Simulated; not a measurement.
# Barriers and T(E) in SiC/Be2C/TaC, part 2 of 5

Aim: where the metal's Fermi level sits in the semiconductor's gap in SiC/Be2C/TaC, and what the stack passes. The semiconductor is SiC zinc blende(111), undoped, with its far face capped by hydrogen, and the metal is TaC rock salt(111), with Be2C fluorite(111) between them (whole trilayers). After relaxation the nearest pair at the metal is C–Be at 2.22 Å, at a slant. The common net has a side of 3.097 Å, which strains the semiconductor by +0.0 %, the layer between by +1.1 % and the metal by -2.2 %, against typed lattice constants near PBE's. The first steps treat the bulk crystals alone.

PBE DFT, plane waves, PAW files (the session's first sound run).

So far. Step 2 (The strained electrode, electrode SiC zinc blende(111)): Little changed from the start: no atom moved by 0.005 Å and no cell edge by 0.1 %. Step 3 (Layer spacing of the electrode, electrode TaC rock …): Little changed from the start: no atom moved by 0.005 Å and no cell edge by 0.1 %.

## (4) Relaxation

System of this step: SiC/Be2C/TaC. The cell holds 21 atoms: 9 C, 3 Si, 6 Be, 2 Ta and 1 H. Its edges and angles: a = 3.097 Å, b = 3.097 Å, c = 35.382 Å, α = 90.0°, β = 90.0°, γ = 120.0°. Vacuum lies along c.

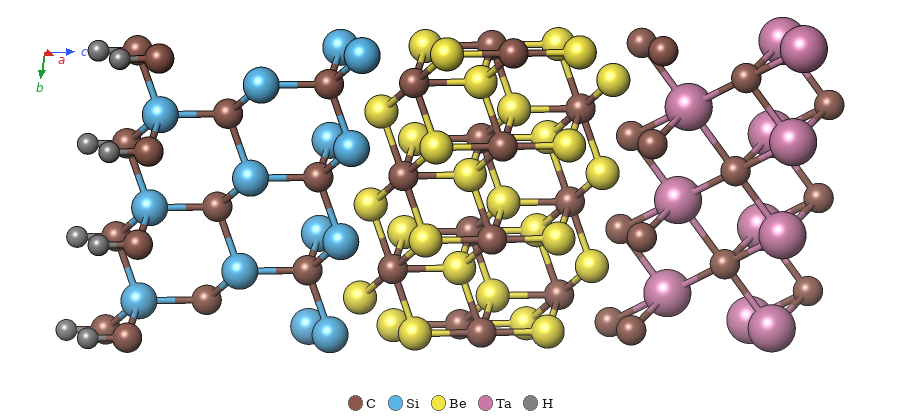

The cell of this step (carbon brown, silicon blue, beryllium yellow, tantalum pink, hydrogen grey). Bonds to atoms that aren't drawn are left out. 1×3×1 cells are drawn. Some periodic images of atoms are drawn too.

The bonds at the contact set its dipole, and with it the barrier heights, so the interface is relaxed first in a short slab. The dipole correction removes the field between the unlike outer faces.

Contents of input.yaml:

```yaml
crystal:
  lattice:
    - [3.097, 0.0, 0.0]
    - [-1.5485, 2.6820806755, 0.0]
    - [0.0, 0.0, 35.3824403653]
  atoms:
    - { symbol: C, position: [0.0, 0.0, 0.2261008545] }
    - { symbol: Si, position: [0.33333333, 0.66666667, 0.2439689491] }
    - { symbol: C, position: [0.33333333, 0.66666667, 0.2975732329] }
    - { symbol: Si, position: [0.66666667, 0.33333333, 0.3154413275] }
    - { symbol: C, position: [0.66666667, 0.33333333, 0.3690456113] }
    - { symbol: Si, position: [0.0, 0.0, 0.3869137059] }
    - { symbol: Be, position: [0.33333333, 0.66666667, 0.4191041037] }
    - { symbol: C, position: [0.66666667, 0.33333333, 0.4366254531] }
    - { symbol: Be, position: [0.0, 0.0, 0.4541468024] }
    - { symbol: Be, position: [0.66666667, 0.33333333, 0.4891895011] }
    - { symbol: C, position: [0.0, 0.0, 0.5067108504] }
    - { symbol: Be, position: [0.33333333, 0.66666667, 0.5242321998] }
    - { symbol: Be, position: [0.0, 0.0, 0.5592748985] }
    - { symbol: C, position: [0.33333333, 0.66666667, 0.5767962478] }
    - { symbol: Be, position: [0.66666667, 0.33333333, 0.5943175972] }
    - { symbol: C, position: [0.0, 0.0, 0.6254064647] }
    - { symbol: Ta, position: [0.33333333, 0.66666667, 0.6625296349] }
    - { symbol: C, position: [0.66666667, 0.33333333, 0.6996528051] }
    - { symbol: Ta, position: [0.0, 0.0, 0.7367759753] }
    - { symbol: C, position: [0.33333333, 0.66666667, 0.7738991455] }
    - { symbol: H, position: [0.0, 0.0, 0.195011987] }
kpoints:
  mp_grid: { grid: [8, 8, 1] }
scf:
  occupations: { method: fermi_dirac, width: 0.1 }
  max_iter: 150
hamiltonian:
  xc: pbe
efield:
  axis: 3
  dipole_correction: true
relax:
  f_tol: 0.04
  max_steps: 60
output:
  forces: true
```

Run with:

```bash
$ dft run input.yaml --threads 4 --pin off --max-ram 16384MiB --backend cpu --events-out ev --progress --plain --runs-dir out
```

Numbers of over 12 decimals in the logs are rounded to 6 here.

What it wrote:

```text
[...]
Crystal: 21 atoms, lattice volume = 293.901 Å³
Basis set: ecut = 420 eV, 5699 PW (Γ), exchange–correlation on 48×48×480 points (8 copies of the dense FFT grid, shifted against one another)
Bands: 65, of which v1, the nominal top of the filled ones, is band 44 counted from 1 (43 counted from 0)
Symmetry: 6 space group operations
[...]
k-points: 10 of 64 (time reversal used)
[...]
SCF iter   1: F=—  HF=-24595.862339 eV  |F-HF|=—  |Δ(HF+E_count)|=         —  Δρ=1.43e-2  dr2=1.34e1  ethr=1.77e-3  p=-0.174 e·Å  D=-1.07e-1 V/Å  ΔV_dip=3.79 eV  dr2_dipole=3.70e0  V_vac-E_F(+/−)=6.00/2.21 eV  ⟨swp⟩=11.0  Hψ=4186  notcnv=0  defer=51
efield: sawtooth ramp at fractional position 0.9345 (placed from the atoms, in the widest stretch of the axis that holds none; the zero of the levels goes with the place), width 0.1000; the density the first Hamiltonian is built on has a dipole p = -0.174 e·Å; the dipole correction subtracts the counter field D = -1.07e-1 V/Å, which shifts the + side's vacuum level by +3.79 eV against the − side's; the planar-averaged density in the ramp window peaks in size at 2.2e-4 e/Å³
[...]
SCF iter   2: F=—  HF=-24595.943362 eV  |F-HF|=—  |Δ(HF+E_count)|=   8.10e-2  Δρ=1.35e-2  dr2=1.02e1  ethr=1.77e-3  p=-0.050 e·Å  D=-3.06e-2 V/Å  ΔV_dip=1.08 eV  dr2_dipole=1.60e0  V_vac-E_F(+/−)=6.79/5.71 eV  ⟨swp⟩=3.8  Hψ=1138  notcnv=0  defer=91
[...]
SCF iter  12: F=-24595.554442 eV  HF=-24595.554473 eV  |F-HF|=3.07e-5  |Δ(HF+E_count)|=   3.93e-6  Δρ=6.03e-5  dr2=3.38e-5  ethr=4.33e-8  p=-0.154 e·Å  D=-9.49e-2 V/Å  ΔV_dip=3.36 eV  dr2_dipole=1.57e-7  V_vac-E_F(+/−)=6.69/3.33 eV  ⟨swp⟩=5.9  Hψ=2274  notcnv=0
SCF 1 converged in 12 iterations: F = -24595.554442 eV  dr2 = 3.38e-5
[...]
relax step   1: F+E_penalty+E_count = -24595.55444184 eV  Δ(F+E_penalty+E_count) = +0.000e0 eV  max|allowed force component| = 4.335e0 eV/Å  Δτ_max = 0.0000 Å  (12 SCF iters, dr2 threshold 4.00e-5 eV, accepted)
[...]
SCF iter   1: F=—  HF=-24598.625209 eV  |F-HF|=—  |Δ(HF+E_count)|=         —  Δρ=2.11e-2  dr2=9.75e0  ethr=3.10e-3  p=-0.154 e·Å  D=-9.49e-2 V/Å  ΔV_dip=3.36 eV  dr2_dipole=5.46e0  V_vac-E_F(+/−)=7.06/3.71 eV  ⟨swp⟩=5.8  Hψ=2325  notcnv=0  defer=55
efield: sawtooth ramp at fractional position 0.9345 (handed on by an earlier solve), width 0.1000; the density the first Hamiltonian is built on has a dipole p = -0.154 e·Å; the dipole correction subtracts the counter field D = -9.49e-2 V/Å, which shifts the + side's vacuum level by +3.36 eV against the − side's; the planar-averaged density in the ramp window peaks in size at 5.7e-6 e/Å³
[...]
SCF iter   2: F=—  HF=-24598.253223 eV  |F-HF|=—  |Δ(HF+E_count)|=   3.72e-1  Δρ=9.06e-3  dr2=1.25e0  ethr=3.10e-3  p=-0.172 e·Å  D=-1.06e-1 V/Å  ΔV_dip=3.74 eV  dr2_dipole=4.29e-1  V_vac-E_F(+/−)=6.95/3.21 eV  ⟨swp⟩=2.7  Hψ=1146  notcnv=0  defer=97
[...]
SCF iter   8: F=-24598.161799 eV  HF=-24598.161825 eV  |F-HF|=2.59e-5  |Δ(HF+E_count)|=   1.01e-5  Δρ=8.16e-5  dr2=3.65e-5  ethr=1.15e-7  p=-0.175 e·Å  D=-1.08e-1 V/Å  ΔV_dip=3.81 eV  dr2_dipole=1.28e-9  V_vac-E_F(+/−)=6.95/3.14 eV  ⟨swp⟩=3.7  Hψ=2448  notcnv=0
SCF 2 converged in 8 iterations: F = -24598.161799 eV  dr2 = 3.65e-5
relax step   2: F+E_penalty+E_count = -24598.16179883 eV  Δ(F+E_penalty+E_count) = -2.607e0 eV  max|allowed force component| = 3.422e0 eV/Å  Δτ_max = 0.1945 Å  (8 SCF iters, dr2 threshold 1.00e-4 eV, accepted)
[...]
SCF iter   8: F=-24599.321611 eV  HF=-24599.321649 eV  |F-HF|=3.81e-5  |Δ(HF+E_count)|=   5.29e-6  Δρ=8.71e-5  dr2=4.87e-5  ethr=1.15e-7  p=-0.176 e·Å  D=-1.08e-1 V/Å  ΔV_dip=3.83 eV  dr2_dipole=1.42e-7  V_vac-E_F(+/−)=7.00/3.17 eV  ⟨swp⟩=3.3  Hψ=2328  notcnv=0
SCF 3 converged in 8 iterations: F = -24599.321611 eV  dr2 = 4.87e-5
relax step   3: F+E_penalty+E_count = -24599.32161098 eV  Δ(F+E_penalty+E_count) = -1.160e0 eV  max|allowed force component| = 1.481e0 eV/Å  Δτ_max = 0.1943 Å  (8 SCF iters, dr2 threshold 1.00e-4 eV, accepted)
[...]
relax step   4: F+E_penalty+E_count = -24599.88872754 eV  Δ(F+E_penalty+E_count) = -5.671e-1 eV  max|allowed force component| = 5.281e-1 eV/Å  Δτ_max = 0.1982 Å  (8 SCF iters, dr2 threshold 1.00e-4 eV, accepted)
[...]
relax step   5: F+E_penalty+E_count = -24600.19820849 eV  Δ(F+E_penalty+E_count) = -3.095e-1 eV  max|allowed force component| = 2.953e-1 eV/Å  Δτ_max = 0.2000 Å  (9 SCF iters, dr2 threshold 3.54e-5 eV, accepted)
[...]
relax step   6: F+E_penalty+E_count = -24600.35859783 eV  Δ(F+E_penalty+E_count) = -1.604e-1 eV  max|allowed force component| = 2.488e-1 eV/Å  Δτ_max = 0.2000 Å  (9 SCF iters, dr2 threshold 1.11e-5 eV, accepted)
[...]
relax step   7: F+E_penalty+E_count = -24600.39391070 eV  Δ(F+E_penalty+E_count) = -3.531e-2 eV  max|allowed force component| = 2.661e-1 eV/Å  Δτ_max = 0.2000 Å  (8 SCF iters, dr2 threshold 1.94e-5 eV, accepted)
[...]
relax step   8: F+E_penalty+E_count = -24600.38807903 eV  Δ(F+E_penalty+E_count) = +5.832e-3 eV  max|allowed force component| = 5.150e-1 eV/Å  Δτ_max = 0.0706 Å  (7 SCF iters, dr2 threshold 5.02e-5 eV, rejected (line search))
[...]
relax step   9: F+E_penalty+E_count = -24600.40224854 eV  Δ(F+E_penalty+E_count) = -8.338e-3 eV  max|allowed force component| = 4.174e-2 eV/Å  Δτ_max = 0.0342 Å  (9 SCF iters, accepted)
SCF iter   1: F=—  HF=-24600.406563 eV  |F-HF|=—  |Δ(HF+E_count)|=         —  Δρ=1.74e-3  dr2=1.80e-2  ethr=1.02e-3  p=-0.179 e·Å  D=-1.10e-1 V/Å  ΔV_dip=3.89 eV  dr2_dipole=3.37e-3  V_vac-E_F(+/−)=6.97/3.09 eV  ⟨swp⟩=2.1  Hψ=1170  notcnv=0  defer=113
[...]
SCF iter   8: F=-24600.403383 eV  HF=-24600.403383 eV  |F-HF|=2.42e-8  |Δ(HF+E_count)|=   2.45e-7  Δρ=3.48e-6  dr2=5.90e-8  ethr=1.15e-10  p=-0.179 e·Å  D=-1.10e-1 V/Å  ΔV_dip=3.90 eV  dr2_dipole=9.88e-10  V_vac-E_F(+/−)=6.98/3.08 eV  ⟨swp⟩=5.1  Hψ=2275  notcnv=0
SCF 10 converged in 8 iterations: F = -24600.403383 eV  dr2 = 5.90e-8
relax step  10: F+E_penalty+E_count = -24600.40338331 eV  Δ(F+E_penalty+E_count) = -1.135e-3 eV  max|allowed force component| = 3.298e-2 eV/Å  Δτ_max = 0.0355 Å  (8 SCF iters, accepted)
SCF converged after 8 iterations
Free energy (F): -24600.403383 eV
[...]
Internal energy: -24600.194239 eV  (E = F + TS)
E sigma→0 (E₀):  -24600.298811 eV
Entropy (-TS):   -0.209145 eV (-9.959 meV/atom)
Fermi energy:    5.169613 eV
Dipole field:    D = -0.110329 V/Å  (p = -0.179196 e·Å, saw-weighted, corrected)
Work function:   Φ+ = 6.9846 eV   Φ− = 3.0810 eV
Levels:          The Fermi level and band energies are counted from a zero that moves with the ramp; work functions are not
[...]
--- Forces (eV/Å), atoms counted from 1 ---
  atom   1  C     -0.00000000    -0.00000000    -0.00033966
  atom   2  Si     0.00000000     0.00000000     0.00156829
  atom   3  C     -0.00000000    -0.00000000    -0.00194609
  atom   4  Si     0.00000000     0.00000000     0.00113362
  atom   5  C     -0.00000000    -0.00000000    -0.00137011
  atom   6  Si     0.00000000     0.00000000     0.00291645
  atom   7  Be    -0.00000000    -0.00000000     0.00413327
  atom   8  C      0.00000000     0.00000000    -0.00175969
  atom   9  Be     0.00000000     0.00000000    -0.01237050
  atom  10  Be    -0.00000000    -0.00000000    -0.01565776
  atom  11  C     -0.00000000    -0.00000000     0.02789722
  atom  12  Be     0.00000000     0.00000000    -0.01035392
  atom  13  Be    -0.00000000    -0.00000000    -0.01222365
  atom  14  C     -0.00000000    -0.00000000     0.03298521
  atom  15  Be    -0.00000000    -0.00000000    -0.00431362
  atom  16  C      0.00000000     0.00000000     0.00045573
  atom  17  Ta     0.00000000     0.00000000    -0.00059830
  atom  18  C     -0.00000000    -0.00000000     0.00524598
  atom  19  Ta    -0.00000000    -0.00000000    -0.00141984
  atom  20  C     -0.00000000    -0.00000000    -0.01333465
  atom  21  H      0.00000000     0.00000000    -0.00063241
  max |Σ_I F_I| component: 1.56e-5 eV/Å
--- Relaxed structure (10 steps of the walk, 9 accepted, 0 SCFs on fresh bases) ---
  F+E_penalty+E_count = -24600.40338331 eV   max|allowed force component| = 3.298e-2 eV/Å
  atoms:
    - { symbol: C, position: [-3.172065784274003e-17, 2.6098212810574606e-17, 0.200176] }
    - { symbol: Si, position: [0.333333, 0.666667, 0.217025] }
    - { symbol: C, position: [0.333333, 0.666667, 0.270649] }
    - { symbol: Si, position: [0.666667, 0.333333, 0.288512] }
    - { symbol: C, position: [0.666667, 0.333333, 0.342349] }
    - { symbol: Si, position: [-3.1720657842734523e-17, 2.6098212810584146e-17, 0.359914] }
    - { symbol: Be, position: [0.333333, 0.666667, 0.427004] }
    - { symbol: C, position: [0.666667, 0.333333, 0.442881] }
    - { symbol: Be, position: [-3.172065784274342e-17, 2.6098212810570125e-17, 0.459673] }
    - { symbol: Be, position: [0.666667, 0.333333, 0.497692] }
    - { symbol: C, position: [-3.172065784273611e-17, 2.6098212810580307e-17, 0.513356] }
    - { symbol: Be, position: [0.333333, 0.666667, 0.532612] }
    - { symbol: Be, position: [-3.172065784272234e-17, 2.609821281059256e-17, 0.571560] }
    - { symbol: C, position: [0.333333, 0.666667, 0.583422] }
    - { symbol: Be, position: [0.666667, 0.333333, 0.613017] }
    - { symbol: C, position: [-3.1720657842748254e-17, 2.6098212810562958e-17, 0.650227] }
    - { symbol: Ta, position: [0.333333, 0.666667, 0.682535] }
    - { symbol: C, position: [0.666667, 0.333333, 0.720466] }
    - { symbol: Ta, position: [-3.172065784274249e-17, 2.6098212810570584e-17, 0.760227] }
    - { symbol: C, position: [0.333333, 0.666667, 0.790499] }
    - { symbol: H, position: [-3.172065784274017e-17, 2.609821281057434e-17, 0.168921] }
```

Run time: 56 s. Hardware: 4 threads of Arm Neoverse V1, shared host; peak memory 0.8 GiB; 3.6 min of CPU time.

Relaxation path:

```
step  energy less that of the first step (eV)  largest force component (eV/Å)
   1                                   0.0000                          4.3352
   2                                  -2.6074                          3.4220
   3                                  -3.7672                          1.4811
   4                                  -4.3343                          0.5281
   5                                  -4.6438                          0.2953
   6                                  -4.8042                          0.2488
   7                                  -4.8395                          0.2661
   8                                  -4.8336                          0.5150
   9                                  -4.8478                          0.0417
  10                                  -4.8489                          0.0330
```

Relaxation step 8 was tried and not accepted.

Forces are held to the 6 operations that the run works with; a distortion that breaks them can't arise in this run.

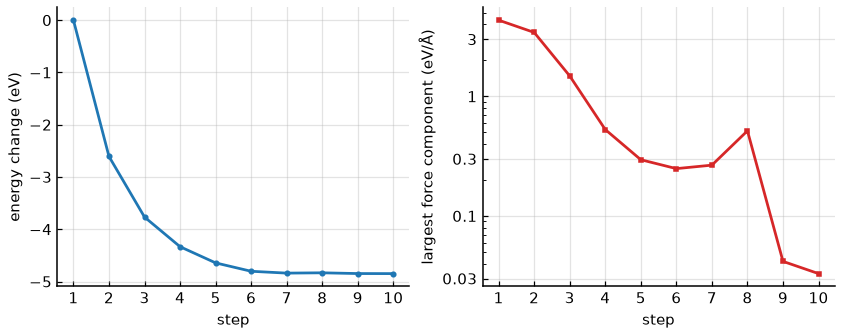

Energy and largest force along the relaxation.

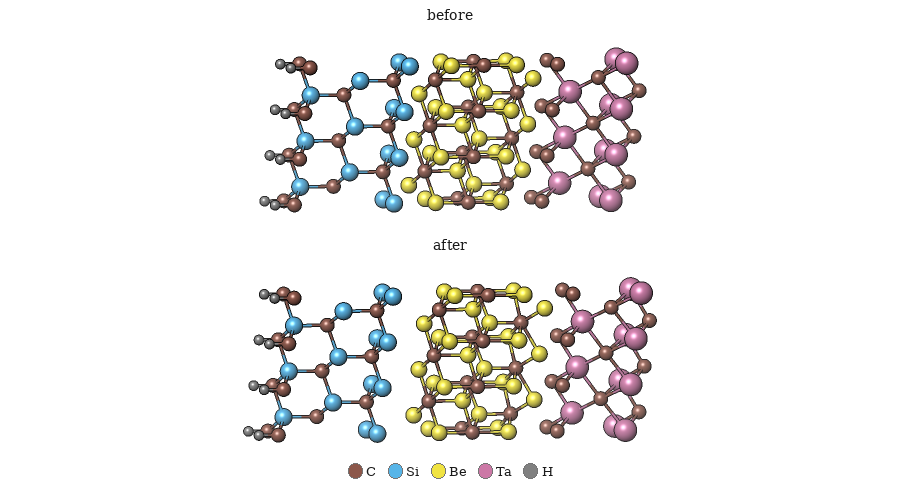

The structure before and after the relaxation, drawn at the same scale. Bonds to atoms that aren't drawn are left out.

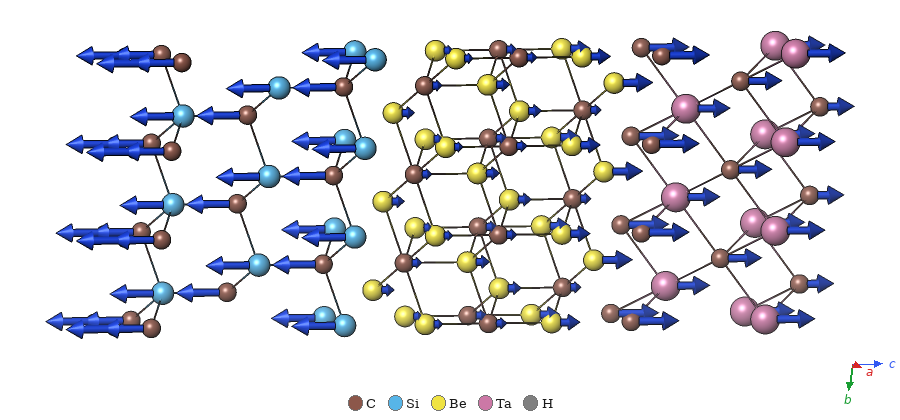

Displacements in the relaxation, exaggerated; the longest in the cell stands for 0.96 Å. Bonds to atoms that aren't drawn are left out. 1×3×1 cells are drawn. Some periodic images of atoms are drawn too.

The atoms that moved most (Å):

```
atom     dx     dy      dz  length
 Si6  0.000  0.000  -0.955   0.955
 Si2  0.000  0.000  -0.953   0.953
 Si4  0.000  0.000  -0.953   0.953
  C3  0.000  0.000  -0.953   0.953
  C5  0.000  0.000  -0.945   0.945
 H21  0.000  0.000  -0.923   0.923
  C1  0.000  0.000  -0.917   0.917
 C16  0.000  0.000   0.878   0.878
```

Numbers from this step:

```
free energy               : -24600.4034 eV
Fermi energy              : 5.170 eV
work function, upper face : 6.985 eV
work function, lower face : 3.081 eV
dipole moment             : -0.1792 e·Å
dipole field              : -0.1103 V/Å
```

The largest force component on a free atom ends at 0.033 eV/Å. The work functions of the outer faces are 3.08 and 6.98 eV.

[end of part 2 of 5]

[Logs are printed without paths, hosts, clocks, repeated set-up lines and the standing remarks that a program may print on its own settings, such as how far it seeks lower states.]

[Hosts, paths, dates, database ids (printed as entryN), source tags and the programs' standing remarks are cut or masked in the printed files.]
